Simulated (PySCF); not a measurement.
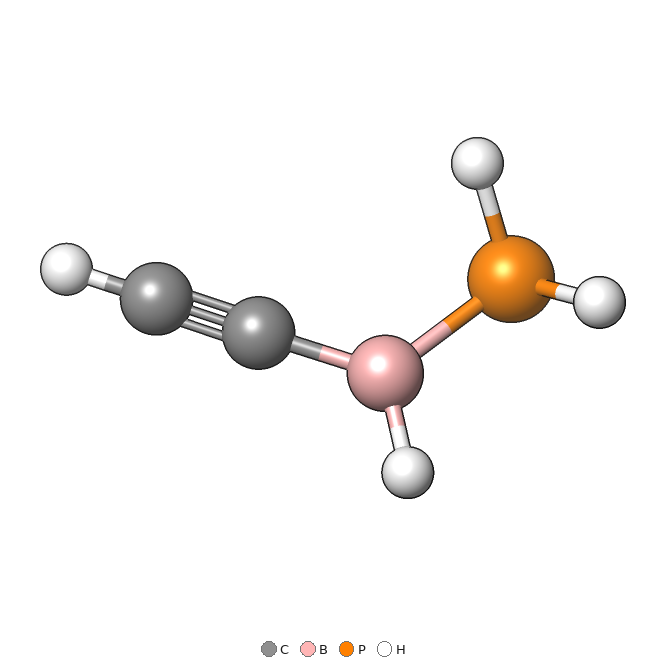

Computed geometry: PBE0-D3(BJ)/def2-SVP optimisation. No frequency run is at hand to confirm it as a minimum.

Draw it as a skeletal formula.

SMILES: C#CBP

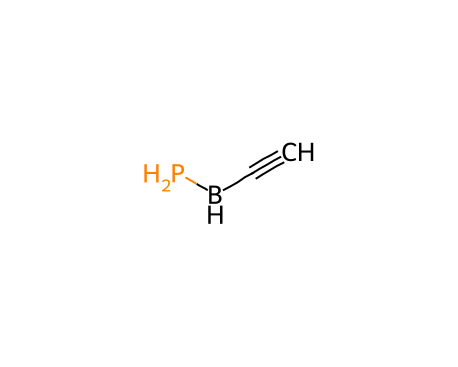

Run time: the PBE0-D3(BJ)/def2-SVP geometry optimisation behind this (8 atoms in its input) needed 9.1 s of wall time on one thread (processor not recorded).
